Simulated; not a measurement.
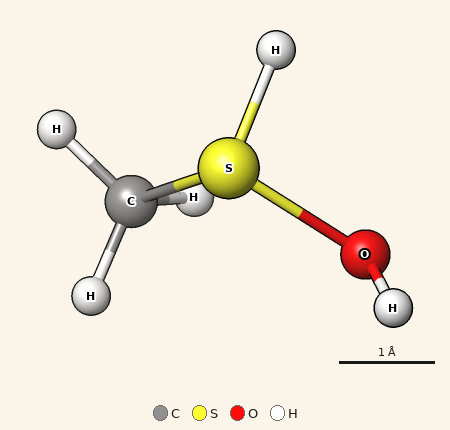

Fig. 1: The input geometry (ball-and-stick view, seen at a tilt). Bond lengths as drawn: C–H 1.09 Å, C–S 1.87 Å, H–O 0.99 Å, H–S 1.38 Å and O–S 1.76 Å.

**Run report: CH5OS (charge +1), nudged elastic band**

- system: CH5OS, charge +1, SMILES C[SH+]O
- method: RKS PBE0-D4/6-31G

It belongs to a series of runs on one base structure; here: band between the two ends.

### Output
```
Engine: dft, aarch64-unknown-linux-gnu
Functional definition: PBE0
  parameter a = 0.25
  parameter kappa = 0.804
  parameter beta = 0.06672455060314922
  exchange = (1 - a)*pbe_x(kappa = kappa, mu = beta*pi^2/3) + a*exact_x
  correlation = pbe_c(beta = beta)
558 factors; integrals over basis functions are off by at most 1.6e-4 eV
mean field evaluation 1: about -13969.8220 eV, gradient 7.6e1 eV
mean field evaluation 2: about -13906.1372 eV, gradient 1.6e2 eV
mean field evaluation 4: about -13981.2427 eV, gradient 1.3e1 eV
mean field evaluation 8: about -13981.7102 eV, gradient 2.1e-1 eV
mean field -13981.71035832 eV, -513.8183785244 hartree, gradient 6.3e-6 eV, S^2 0.000000; 0 other end points of the search recorded, 0 dependent functions left out
the calculation of the forces begins
reference -13981.71037488 eV, -513.8183791333 hartree; 17, 17 occupied and 24, 24 virtual orbitals, 558 factors
558 factors; integrals over basis functions are off by at most 1.6e-4 eV
mean field evaluation 16: about -13969.8158 eV, gradient 7.6e1 eV
mean field -13981.71037482 eV, -513.8183791309 hartree, gradient 6.4e-6 eV, S^2 0.000000; 0 other end points of the search recorded, 0 dependent functions left out
[... from here on the field's lines of each further geometry are left out, up to the last ...]
NEB iter   1: max|band force component| = 4.836e0 eV/Å  barrier→ = 0.5700 eV  barrier← = 0.5700 eV  Δτ_max = 0.1262 Å  (274 SCF iters)
NEB iter   2: max|band force component| = 2.481e0 eV/Å  barrier→ = 0.2419 eV  barrier← = 0.2419 eV  Δτ_max = 0.0456 Å  (262 SCF iters)
NEB iter   3: max|band force component| = 8.641e-1 eV/Å  barrier→ = 0.0909 eV  barrier← = 0.0909 eV  Δτ_max = 0.0421 Å  (264 SCF iters)
NEB iter   4: max|band force component| = 1.742e-1 eV/Å  barrier→ = 0.0636 eV  barrier← = 0.0636 eV  CI = image 5  Δτ_max = 0.0253 Å  (258 SCF iters)
NEB iter   5: max|band force component| = 5.444e-2 eV/Å  barrier→ = 0.0613 eV  barrier← = 0.0613 eV  CI = image 5  Δτ_max = 0.0072 Å  (222 SCF iters)
the calculation of the forces begins
reference -13981.70455199 eV, -513.8181651460 hartree; 17, 17 occupied and 24, 24 virtual orbitals, 558 factors
558 factors; integrals over basis functions are off by at most 1.6e-4 eV
mean field -13981.64939062 eV, -513.8161380031 hartree, gradient 1.5e-5 eV, S^2 0.000000; 1 other end points of the search recorded, 0 dependent functions left out
the calculation of the forces begins
reference -13981.64940715 eV, -513.8161386104 hartree; 17, 17 occupied and 24, 24 virtual orbitals, 558 factors
NEB iter   6: max|band force component| = 2.206e-2 eV/Å  barrier→ = 0.0611 eV  barrier← = 0.0611 eV  CI = image 5  Δτ_max = 0.0000 Å  (432 SCF iters)
```

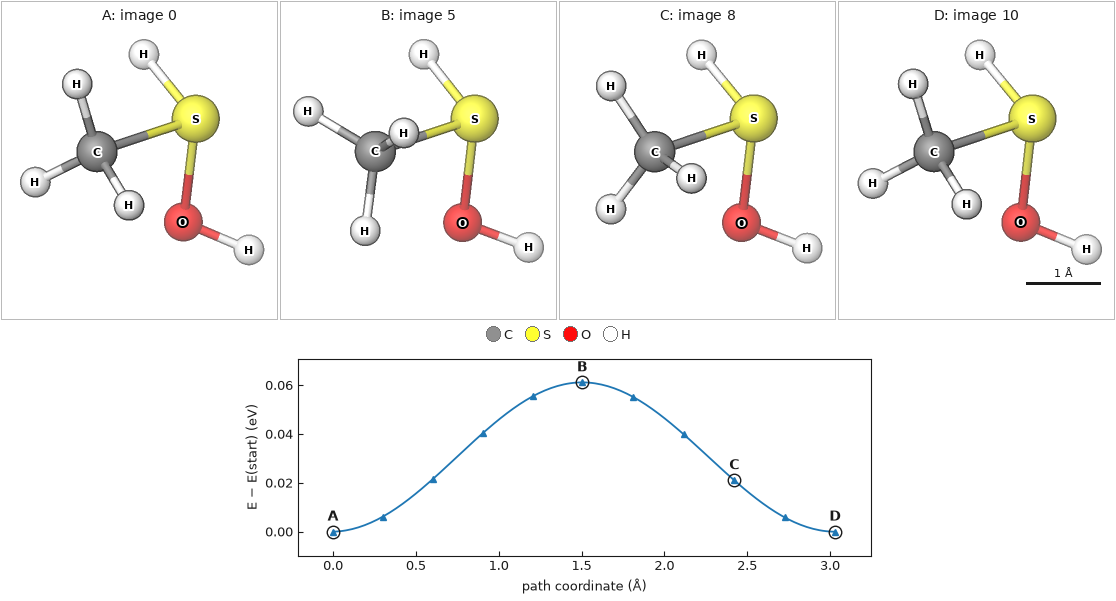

Fig. 2: Images of the last band (counted from 0; ball-and-stick, seen at a tilt) above the energy along the path; the line is a cubic interpolation that uses the forces. The highest image is number 5, 0.061 eV above the start and 0.061 eV above the end (the climbing image); start and end have the same energy. The path is 3.03 Å long. The band converged in 6 iterations.

```
Total energy: -13981.72686297 eV, -513.8189850595 hartree
Atom 0 at    -0.806139     0.754353    -0.012817 Å, force     0.022065    -0.013638    -0.000203 eV/Å
Atom 1 at     0.919226     0.090305     0.364389 Å, force    -0.013157     0.002554    -0.005083 eV/Å
Atom 2 at     0.607898    -1.607521    -0.011971 Å, force    -0.000535    -0.002784    -0.004339 eV/Å
Atom 3 at    -1.456729    -0.121731     0.042291 Å, force    -0.002482     0.003097     0.002641 eV/Å
Atom 4 at    -0.817929     1.194688    -1.008526 Å, force    -0.002264     0.004693     0.001378 eV/Å
Atom 5 at    -1.037316     1.479261     0.767042 Å, force    -0.005828     0.003642     0.000539 eV/Å
Atom 6 at     1.567608     0.390039    -0.818525 Å, force     0.000226    -0.001701     0.002378 eV/Å
Atom 7 at     1.023382    -2.179395     0.678116 Å, force     0.001976     0.004138     0.002690 eV/Å
Dipole moment:     0.156275     0.304439     0.061856 e Å
this run last wrote the band of iteration 6 to [file]
```

### The last band as extended XYZ (Å, eV, eV/Å)
```
8
Properties=species:S:1:pos:R:3:forces:R:3 image=0 energy=-13981.78798
C    -0.8353    0.6953    0.0055    0.0029   0.0093   0.0002
S     0.8029   -0.0051    0.5830    0.0008  -0.0026  -0.0013
O     0.7468   -1.5187   -0.3221    0.0007  -0.0038   0.0105
H    -1.6049    0.2113    0.6051   -0.0032  -0.0016   0.0035
H    -0.9400    0.4637   -1.0552    0.0034   0.0014   0.0014
H    -0.8083    1.7710    0.1940   -0.0039  -0.0023  -0.0053
H     1.6549    0.6516   -0.2849   -0.0019   0.0008  -0.0001
H     0.9840   -2.2691    0.2747    0.0014  -0.0011  -0.0089
8
Properties=species:S:1:pos:R:3:forces:R:3 image=1 energy=-13981.78180
C    -0.8282    0.7056   -0.0014   -0.0053   0.0032   0.0011
S     0.8271    0.0187    0.5425   -0.0002  -0.0062   0.0003
O     0.7214   -1.5458   -0.2667    0.0022   0.0060  -0.0067
H    -1.5831    0.1126    0.5143   -0.0014   0.0112   0.0119
H    -0.9071    0.6070   -1.0838   -0.0024  -0.0191   0.0040
H    -0.8598    1.7477    0.3253    0.0073   0.0012  -0.0169
H     1.6498    0.6139   -0.3956   -0.0008   0.0052   0.0168
H     0.9798   -2.2597    0.3653    0.0006  -0.0015  -0.0105
8
Properties=species:S:1:pos:R:3:forces:R:3 image=2 energy=-13981.76643
C    -0.8224    0.7178   -0.0069   -0.0093   0.0032   0.0035
S     0.8504    0.0393    0.5002    0.0000  -0.0112  -0.0005
O     0.6961   -1.5690   -0.2105    0.0034   0.0112  -0.0124
H    -1.5561    0.0274    0.4104   -0.0029   0.0166   0.0205
H    -0.8818    0.7564   -1.0937   -0.0032  -0.0304   0.0039
H    -0.9102    1.7049    0.4525    0.0116   0.0039  -0.0270
H     1.6417    0.5684   -0.5024    0.0006   0.0094   0.0267
H     0.9821   -2.2452    0.4506   -0.0001  -0.0028  -0.0147
8
Properties=species:S:1:pos:R:3:forces:R:3 image=3 energy=-13981.74767
C    -0.8173    0.7313   -0.0103   -0.0062  -0.0009   0.0035
S     0.8733    0.0577    0.4569   -0.0010  -0.0133  -0.0004
O     0.6671   -1.5879   -0.1499    0.0022   0.0127  -0.0156
H    -1.5254   -0.0409    0.2948   -0.0045   0.0132   0.0235
H    -0.8595    0.9073   -1.0837   -0.0034  -0.0293  -0.0013
H    -0.9581    1.6446    0.5706    0.0111   0.0094  -0.0244
H     1.6270    0.5152   -0.6078    0.0019   0.0105   0.0267
H     0.9928   -2.2272    0.5293   -0.0001  -0.0023  -0.0119
8
Properties=species:S:1:pos:R:3:forces:R:3 image=4 energy=-13981.73258
C    -0.8122    0.7440   -0.0118    0.0037  -0.0059   0.0012
S     0.8963    0.0747    0.4120   -0.0028  -0.0081  -0.0010
O     0.6368   -1.6008   -0.0837   -0.0008   0.0057  -0.0143
H    -1.4918   -0.0910    0.1709   -0.0039   0.0065   0.0166
H    -0.8385    1.0547   -1.0547   -0.0028  -0.0159  -0.0038
H    -1.0012    1.5687    0.6762    0.0051   0.0097  -0.0126
H     1.6031    0.4554   -0.7131    0.0005   0.0068   0.0183
H     1.0075   -2.2056    0.6040    0.0010   0.0012  -0.0044
8
Properties=species:S:1:pos:R:3:forces:R:3 image=5 energy=-13981.72685
C    -0.8061    0.7544   -0.0128    0.0221  -0.0136  -0.0002
S     0.9192    0.0903    0.3644   -0.0132   0.0026  -0.0051
O     0.6079   -1.6075   -0.0120   -0.0005  -0.0028  -0.0043
H    -1.4567   -0.1217    0.0423   -0.0025   0.0031   0.0026
H    -0.8179    1.1947   -1.0085   -0.0023   0.0047   0.0014
H    -1.0373    1.4793    0.7670   -0.0058   0.0036   0.0005
H     1.5676    0.3900   -0.8185    0.0002  -0.0017   0.0024
H     1.0234   -2.1794    0.6781    0.0020   0.0041   0.0027
8
Properties=species:S:1:pos:R:3:forces:R:3 image=6 energy=-13981.73278
C    -0.8010    0.7582   -0.0090    0.0018  -0.0032  -0.0052
S     0.9346    0.1009    0.3272   -0.0011  -0.0065  -0.0083
O     0.5947   -1.6082    0.0340   -0.0062   0.0060   0.0052
H    -1.4221   -0.1352   -0.1136    0.0052   0.0029  -0.0137
H    -0.7911    1.3458   -0.9265    0.0059   0.0145   0.0127
H    -1.0845    1.3529    0.8583   -0.0047  -0.0155   0.0073
H     1.5321    0.3446   -0.8945   -0.0057  -0.0070  -0.0109
H     1.0373   -2.1591    0.7241    0.0049   0.0089   0.0130
8
Properties=species:S:1:pos:R:3:forces:R:3 image=7 energy=-13981.74811
C    -0.7958    0.7583   -0.0060   -0.0091   0.0037  -0.0058
S     0.9471    0.1096    0.2913    0.0023  -0.0115  -0.0136
O     0.5875   -1.6066    0.0744   -0.0056   0.0128   0.0120
H    -1.3871   -0.1214   -0.2737    0.0112   0.0104  -0.0222
H    -0.7656    1.4846   -0.8189    0.0081   0.0155   0.0262
H    -1.1289    1.2073    0.9285   -0.0046  -0.0286   0.0028
H     1.4927    0.3050   -0.9630   -0.0083  -0.0125  -0.0177
H     1.0501   -2.1369    0.7672    0.0062   0.0102   0.0182
8
Properties=species:S:1:pos:R:3:forces:R:3 image=8 energy=-13981.76694
C    -0.7912    0.7560   -0.0050   -0.0111   0.0072  -0.0047
S     0.9566    0.1164    0.2551    0.0033  -0.0089  -0.0134
O     0.5867   -1.6043    0.1106   -0.0032   0.0085   0.0129
H    -1.3538   -0.0784   -0.4311    0.0112   0.0146  -0.0208
H    -0.7446    1.6054   -0.6889    0.0057   0.0103   0.0285
H    -1.1691    1.0485    0.9734   -0.0024  -0.0291  -0.0029
H     1.4528    0.2676   -1.0258   -0.0087  -0.0125  -0.0167
H     1.0626   -2.1111    0.8118    0.0051   0.0099   0.0171
8
Properties=species:S:1:pos:R:3:forces:R:3 image=9 energy=-13981.78216
C    -0.7878    0.7532   -0.0073   -0.0034   0.0027  -0.0015
S     0.9636    0.1209    0.2170    0.0014  -0.0036  -0.0082
O     0.5918   -1.6030    0.1449   -0.0010   0.0040   0.0074
H    -1.3244   -0.0068   -0.5787    0.0043   0.0086  -0.0138
H    -0.7301    1.7035   -0.5422    0.0031   0.0075   0.0158
H    -1.2035    0.8842    0.9904   -0.0018  -0.0171  -0.0006
H     1.4144    0.2285   -1.0851   -0.0055  -0.0082  -0.0099
H     1.0759   -2.0805    0.8610    0.0029   0.0060   0.0108
8
Properties=species:S:1:pos:R:3:forces:R:3 image=10 energy=-13981.78800
C    -0.7859    0.7518   -0.0133    0.0012   0.0017   0.0008
S     0.9684    0.1228    0.1758    0.0039   0.0005  -0.0003
O     0.6020   -1.6032    0.1800   -0.0006   0.0058  -0.0005
H    -1.3011    0.0901   -0.7106    0.0005  -0.0005  -0.0025
H    -0.7218    1.7768   -0.3860   -0.0007  -0.0057   0.0021
H    -1.2316    0.7222    0.9801   -0.0005   0.0016  -0.0009
H     1.3792    0.1831   -1.1428   -0.0034  -0.0021   0.0021
H     1.0908   -2.0435    0.9167   -0.0004  -0.0013  -0.0009
```

The run was set up as follows.

### The input
```yaml
crystal:
  periodic: [false, false, false]
  atoms:
    - { symbol: C, position_ang: [-0.835287, 0.695262, 0.005453] }
    - { symbol: S, position_ang: [0.802899, -0.005078, 0.583032] }
    - { symbol: O, position_ang: [0.746759, -1.518665, -0.322148] }
    - { symbol: H, position_ang: [-1.604871, 0.211311, 0.60506] }
    - { symbol: H, position_ang: [-0.940028, 0.463663, -1.055212] }
    - { symbol: H, position_ang: [-0.808312, 1.771029, 0.194032] }
    - { symbol: H, position_ang: [1.654876, 0.651584, -0.284943] }
    - { symbol: H, position_ang: [0.983964, -2.269107, 0.274726] }
total_charge: 1
basis:
  gaussian: { orbitals: "6-31G" }
hamiltonian:
  xc: pbe0
  dispersion: d4
neb:
  order_check: false
  images: 9
  f_tol: 0.03
  max_iterations: 60
  final_atoms:
    - { symbol: C, position_ang: [-0.78589575, 0.75179056, -0.01327118] }
    - { symbol: S, position_ang: [0.96837228, 0.12284858, 0.17578924] }
    - { symbol: O, position_ang: [0.6020484, -1.6032463, 0.18001025] }
    - { symbol: H, position_ang: [-1.30113571, 0.0900652, -0.71055176] }
    - { symbol: H, position_ang: [-0.72180653, 1.77679039, -0.38600647] }
    - { symbol: H, position_ang: [-1.23156152, 0.72221954, 0.98009087] }
    - { symbol: H, position_ang: [1.37915655, 0.18305857, -1.14278891] }
    - { symbol: H, position_ang: [1.09082229, -2.04352755, 0.91672796] }
  initial_path:
    images:
      - { positions_ang: [[-0.835287, 0.695262, 0.005453], [0.802899, -0.005078, 0.583032], [0.746759, -1.518665, -0.322148], [-1.604871, 0.211311, 0.60506], [-0.940028, 0.463663, -1.055212], [-0.808312, 1.771029, 0.194032], [1.654876, 0.651584, -0.284943], [0.983964, -2.269107, 0.274726]] }
      - { positions_ang: [[-0.81705907, 0.69663107, 0.00327864], [0.82135895, 0.00581527, 0.53754414], [0.73287147, -1.51386464, -0.25536956], [-1.57586995, 0.14569177, 0.48406357], [-0.90124464, 0.60930165, -1.03930669], [-0.84888484, 1.69868791, 0.31045306], [1.61341424, 0.5988008, -0.39938375], [0.97541383, -2.24106483, 0.3587206]] }
      - { positions_ang: [[-0.79883114, 0.69800013, 0.00110427], [0.83981889, 0.01670854, 0.49205627], [0.71898395, -1.50906427, -0.18859113], [-1.54686891, 0.08007254, 0.36306715], [-0.86246128, 0.7549403, -1.02340138], [-0.88945768, 1.62634681, 0.42687412], [1.57195249, 0.5460176, -0.51382451], [0.96686367, -2.21302266, 0.4427152]] }
      - { positions_ang: [[-0.78060321, 0.6993692, -0.00107009], [0.85827884, 0.02760181, 0.44656841], [0.70509642, -1.50426391, -0.12181269], [-1.51786786, 0.01445332, 0.24207072], [-0.82367791, 0.90057895, -1.00749607], [-0.93003051, 1.55400572, 0.54329518], [1.53049073, 0.49323441, -0.62826526], [0.9583135, -2.18498049, 0.52670979]] }
      - { positions_ang: [[-0.76237528, 0.70073827, -0.00324445], [0.87673878, 0.03849508, 0.40108055], [0.6912089, -1.49946354, -0.05503426], [-1.48886681, -0.05116591, 0.1210743], [-0.78489455, 1.0462176, -0.99159076], [-0.97060335, 1.48166462, 0.65971624], [1.48902898, 0.44045121, -0.74270602], [0.94976334, -2.15693832, 0.61070439]] }
      - { positions_ang: [[-0.74414735, 0.70210733, -0.00541881], [0.89519873, 0.04938835, 0.35559268], [0.67732137, -1.49466318, 0.01174418], [-1.45986576, -0.11678514, 7.787e-05], [-0.74611119, 1.19185625, -0.97568544], [-1.01117619, 1.40932353, 0.7761373], [1.44756722, 0.38766801, -0.85714677], [0.94121317, -2.12889615, 0.69469899]] }
      - { positions_ang: [[-0.75249703, 0.71204398, -0.00698929], [0.90983344, 0.0640804, 0.31963199], [0.66226678, -1.5163798, 0.04539739], [-1.42811975, -0.07541507, -0.14204805], [-0.74125026, 1.30884308, -0.85774965], [-1.05525326, 1.27190273, 0.81692801], [1.43388509, 0.34674612, -0.9142752], [0.971135, -2.11182243, 0.73910478]] }
      - { positions_ang: [[-0.76084671, 0.72198062, -0.00855976], [0.92446815, 0.07877244, 0.28367131], [0.64721218, -1.53809643, 0.07905061], [-1.39637374, -0.034045, -0.28417398], [-0.73638933, 1.42582991, -0.73981385], [-1.09933032, 1.13448193, 0.85771873], [1.42020295, 0.30582424, -0.97140362], [1.00105682, -2.09474871, 0.78351058]] }
      - { positions_ang: [[-0.76919639, 0.73191727, -0.01013023], [0.93910286, 0.09346449, 0.24771062], [0.63215759, -1.55981305, 0.11270382], [-1.36462773, 0.00732506, -0.42629991], [-0.7315284, 1.54281673, -0.62187806], [-1.14340739, 0.99706114, 0.89850944], [1.40652082, 0.26490235, -1.02853205], [1.03097864, -2.07767499, 0.82791637]] }
      - { positions_ang: [[-0.77754607, 0.74185391, -0.01170071], [0.95373757, 0.10815653, 0.21174993], [0.61710299, -1.58152967, 0.14635704], [-1.33288172, 0.04869513, -0.56842583], [-0.72666746, 1.65980356, -0.50394226], [-1.18748445, 0.85964034, 0.93930015], [1.39283868, 0.22398046, -1.08566048], [1.06090047, -2.06060127, 0.87232216]] }
      - { positions_ang: [[-0.78589575, 0.75179056, -0.01327118], [0.96837228, 0.12284858, 0.17578924], [0.6020484, -1.6032463, 0.18001025], [-1.30113571, 0.0900652, -0.71055176], [-0.72180653, 1.77679039, -0.38600647], [-1.23156152, 0.72221954, 0.98009087], [1.37915655, 0.18305857, -1.14278891], [1.09082229, -2.04352755, 0.91672796]] }
```

Run as:
```bash
dft run input.yaml --threads 1 --pin off --max-ram 2048MiB --backend cpu --events-out ev --progress --plain --runs-dir out
```

### Key numbers

| quantity | value |
| --- | --- |
| outcome | converged |
| highest image above the start | 0.061 eV |
| highest image above the end | 0.061 eV |
| hardware | 1 thread of Arm Neoverse V2, 24 GiB of memory available, shared host |
| wall time | 76 s |
| peak memory | 0.098 GiB |

### Remarks

Whether the highest image is a saddle point, and of what order, was not checked.
